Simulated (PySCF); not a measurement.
## NMR shielding calculation of CH4O4S

The run: NMR shielding calculation of CH4O4S. Method and program: GIAO HF/pcSseg-2 NMR shielding, non-relativistic, gas phase (PySCF 2.14.0).

The geometry comes from this level: PBE0-D3(BJ)/def2-SVP. Figures and captions count atoms from 1; the log counts them from 0 in places.

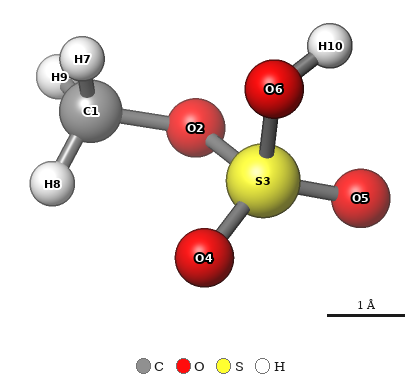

**Figure 1.** The structure (ball-and-stick view, seen at a tilt; atoms are numbered from 1 in the order of the input).

Input file
```
{"job": {"kind": "nmr", "xc": "HF", "basis": "pcSseg-2", "pop": false}, "charge": 0, "multiplicity": 1}
C     -1.936761     0.237250     0.890093
O     -0.869381     0.836547     0.160016
S      0.335403    -0.117082    -0.297061
O     -0.180564    -1.400772    -0.687165
O      1.171402     0.704644    -1.128236
O      1.090061    -0.365184     1.106762
H     -1.571444    -0.169357     1.845424
H     -2.408462    -0.560736     0.300038
H     -2.654050     1.044379     1.079111
H      1.680037     0.388462     1.264897
```

The first line tells a small driver script what to run in PySCF; the rest is the geometry in Å.

Hardware: 4 threads of Arm Neoverse V2, 24 GiB of memory available, shared host.

What the program printed
```
final grid: 89280 points
cycle   1  E = -737.0648116184  dE =  1.863e+00  |g| = 1.094e+00  |ddm| = 2.492e+00
cycle   2  E = -737.1911934183  dE = -1.264e-01  |g| = 7.699e-01  |ddm| = 9.557e-01
cycle   3  E = -737.2886631042  dE = -9.747e-02  |g| = 8.829e-02  |ddm| = 4.279e-01
cycle   4  E = -737.2902928765  dE = -1.630e-03  |g| = 3.039e-02  |ddm| = 6.400e-02
cycle   5  E = -737.2904948298  dE = -2.020e-04  |g| = 8.004e-03  |ddm| = 2.055e-02
cycle   6  E = -737.2905098312  dE = -1.500e-05  |g| = 1.957e-03  |ddm| = 5.370e-03
cycle   7  E = -737.2905114780  dE = -1.647e-06  |g| = 5.991e-04  |ddm| = 2.204e-03
cycle   8  E = -737.2905116409  dE = -1.630e-07  |g| = 1.968e-04  |ddm| = 6.585e-04
cycle   9  E = -737.2905116609  dE = -1.992e-08  |g| = 7.496e-05  |ddm| = 2.646e-04
cycle  10  E = -737.2905116626  dE = -1.772e-09  |g| = 2.629e-05  |ddm| = 7.054e-05
cycle  11  E = -737.2905116629  dE = -2.644e-10  |g| = 6.678e-06  |ddm| = 3.108e-05
converged SCF energy = -737.2905116629

GIAO shielding tensors (ppm)
atom      isotropic    diamagn.    paramagn.     s11        s22        s33       span
  0 C      138.247     235.929     -97.682    112.339    115.845    186.558     74.219
  1 O      185.766     391.054    -205.287     64.094    155.326    337.880    273.786
  2 S      178.016    1044.552    -866.536     42.909    119.607    371.533    328.624
  3 O      155.877     393.891    -238.014    113.422    161.953    192.257     78.835
  4 O      142.841     394.067    -251.227    100.874    125.064    202.584    101.711
  5 O      163.472     387.653    -224.181     76.492    111.800    302.124    225.631
  6 H       28.054      28.803      -0.749     24.088     26.662     33.411      9.323
  7 H       27.743      28.476      -0.733     23.825     26.500     32.905      9.081
  8 H       28.073      27.554       0.519     24.197     25.774     34.248     10.051
  9 H       26.731      30.451      -3.720     20.857     22.100     37.236     16.379
```

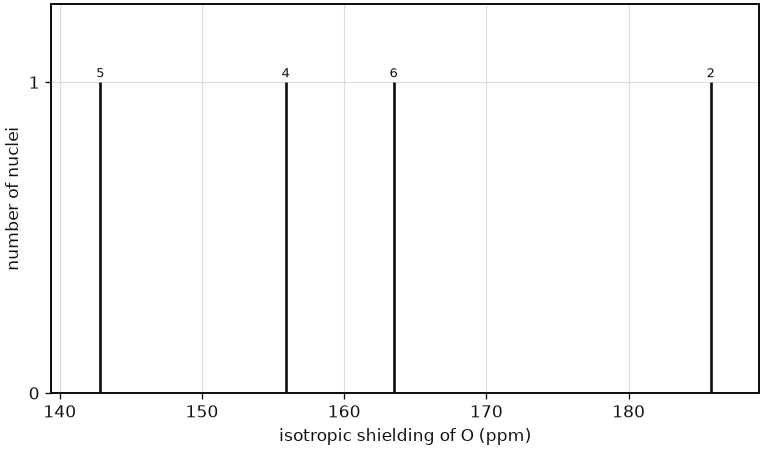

**Figure 2.** Isotropic shieldings of the oxygen nuclei in this fixed geometry, labelled by atom number; shielding grows to the right, so chemical shift grows to the left. The least shielded is O5 (142.8 ppm), the most shielded O2 (185.8 ppm).

Results in brief

```tsv
quantity	value
outcome	converged
total energy	−737.290512 hartree
HOMO	−13.77 eV
LUMO	2.31 eV
dipole moment	4.18 D
isotropic shielding, C	138.2 ppm
isotropic shielding, O	142.8 to 185.8 ppm
isotropic shielding, S	178.0 ppm
isotropic shielding, H	26.7 to 28.1 ppm
wall time	11 s (CPU time 15 s)
peak memory	2.1 GiB
```
